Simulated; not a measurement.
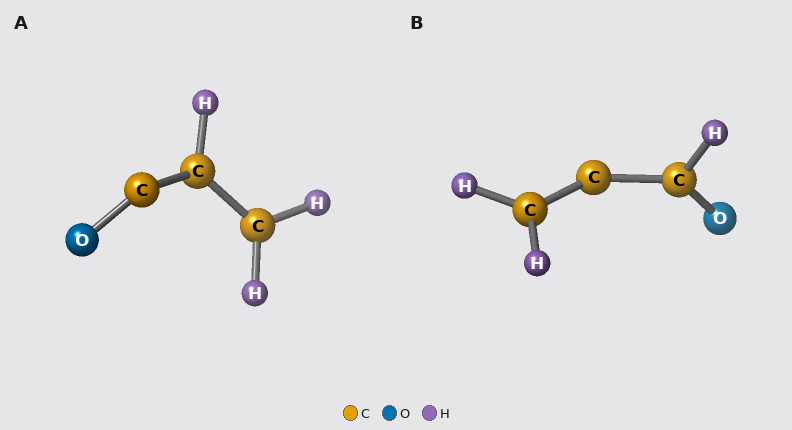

2 stationary structures of one formula. Charge −1, singlet. Geometries: PBE-D4/def2-SVPD. Electronic energies: PBE-D4/def2-SVPD, without zero-point energy. No frequency run is at hand to confirm each as a minimum. Each is one conformer, not always the lowest.

Question: Which is lowest in energy, and by how much?

Answer: B is lowest (C1); A lies 69.4 kJ/mol above it (C1).

Timing: of two timed runs behind this (inputs of 7 atoms), the shorter took 20 s of wall time and the longer 28 s, on 2 threads of Arm Neoverse V1. The hosts were shared, and the program was a development build.
